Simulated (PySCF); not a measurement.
**Run report: Ne³⁺, atomic calculation**

Ne³⁺, configuration 1s2 2s2 2p3, multiplicity 4. Computed at this level: unrestricted TPSSh, def2-QZVPPD, non-relativistic, point nucleus (PySCF).

### The input
```python
from pyscf import gto, scf, dft, mp, cc
import basis_set_exchange as bse
mol = gto.M(atom="Ne 0 0 0", charge=3, spin=3, symmetry="D2h",
            basis=gto.basis.parse(bse.get_basis("def2-QZVPPD", elements=["Ne"], fmt="nwchem")))
mf = dft.UKS(mol, xc="TPSSH")
mf.irrep_nelec = {'Ag': (2, 2), 'B1u': (1, 0), 'B2u': (1, 0), 'B3u': (1, 0)}
mf.kernel()
```

The script is an equivalent of what the driver set up; the driver started from orbitals of its own, so the log can be shorter than this script's would be, and it computed the properties (radii, ⟨L²⟩, response) afterwards. It held the occupations shell by shell, which the script's counts by irreducible representation don't always enforce.

Hardware: 1 CPU thread, shared host.

### Output (extracts)
```
damping factor = 0
level_shift factor = 0
DIIS = <class 'pyscf.scf.diis.CDIIS'>
diis_start_cycle = 1
diis_space = 10
diis_damp = 0
SCF conv_tol = 1e-09
SCF conv_tol_grad = None
number electrons alpha = 5  beta = 2
XC functionals = TPSSH
    V. N. Staroverov, G. E. Scuseria, J. Tao, and J. P. Perdew.,  J. Chem. Phys. 119, 12129 (2003)
cycle= 1 E= -124.331763730582  delta_E= -0.00151  |g|= 0.0047  |ddm|= 0.0498
cycle= 2 E= -124.331766685299  delta_E= -2.95e-06  |g|= 0.000355  |ddm|= 0.00228
cycle= 3 E= -124.331766706575  delta_E= -2.13e-08  |g|= 2e-05  |ddm|= 0.000188
cycle= 4 E= -124.331766706626  delta_E= -5.07e-11  |g|= 2.51e-06  |ddm|= 9.3e-06
converged SCF energy = -124.331766706626  <S^2> = 3.7512795  2S+1 = 4.0006397
```

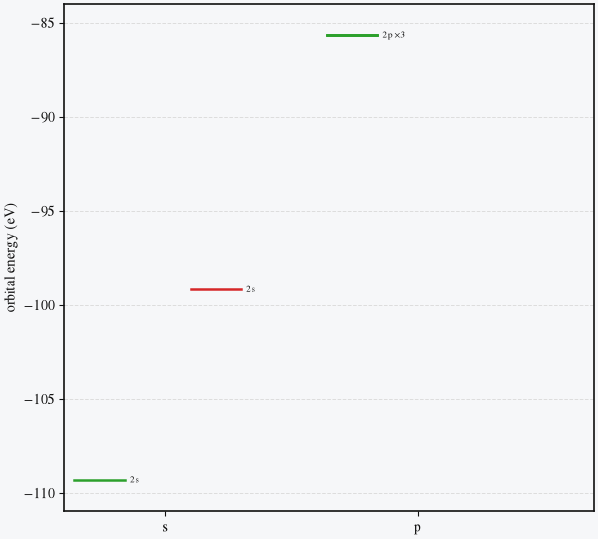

Orbital energies of the mean field, from the top down to −109.3 eV, by angular momentum, α spin at the left of each column and β at the right; ×n counts the orbitals under one label. The highest filled orbital is 2p α at −85.7 eV, the lowest empty one p β at −72.8 eV.

### Key numbers

```tsv
quantity	value
outcome	converged
total energy	−124.331767 hartree
kinetic energy	124.175788 hartree
⟨S²⟩	3.751
SCF iterations	4
CPU time	0.77 s (integrals apart)
```
